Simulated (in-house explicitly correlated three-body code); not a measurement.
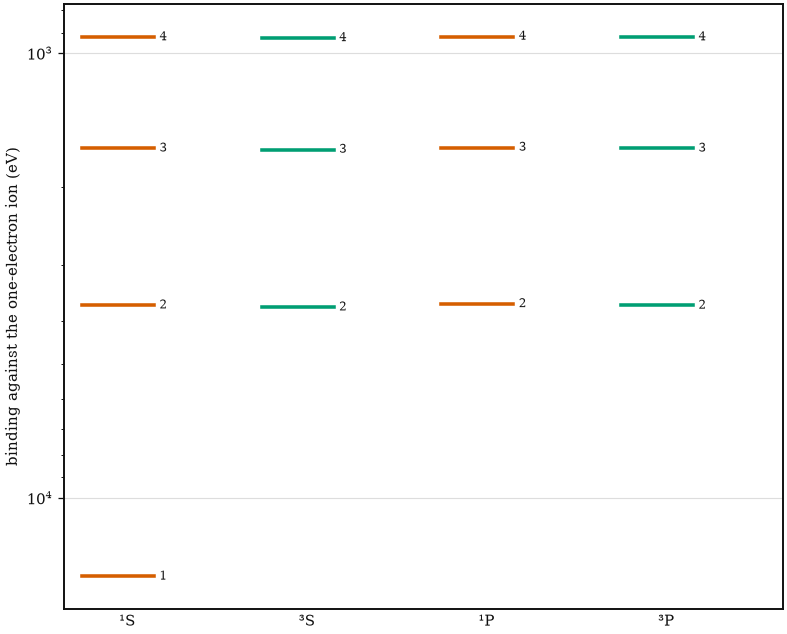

Two electrons around a point charge Z = 33.875. Computed variationally in 260 exponentially correlated functions with an in-house code, non-relativistic, converged to about 10⁻⁸ of the energy. The plot shows the bound S and P states that converged, by term and principal number n, on a logarithmic scale of binding.

> How do singlets and triplets lie?

The ground state is bound by 15.04 keV. The n = 2 states drawn run, from the deepest, 2 ³S (3731 eV), 2 ³P (3697 eV), 2 ¹S (3693 eV), 2 ¹P (3668 eV). Exchange puts 2 ³S below 2 ¹S by 38.6 eV and 2 ³P below 2 ¹P by 29.2 eV. Quantum defects n − (Z − 1)/√(2 E(binding)): 2 ³S 0.015, 2 ³P 0.006, 2 ¹S 0.004, 2 ¹P −0.002.

The run behind this took 72 s (wall time) on one thread of Arm Neoverse N1. The host was shared with other jobs, which can slow a run.
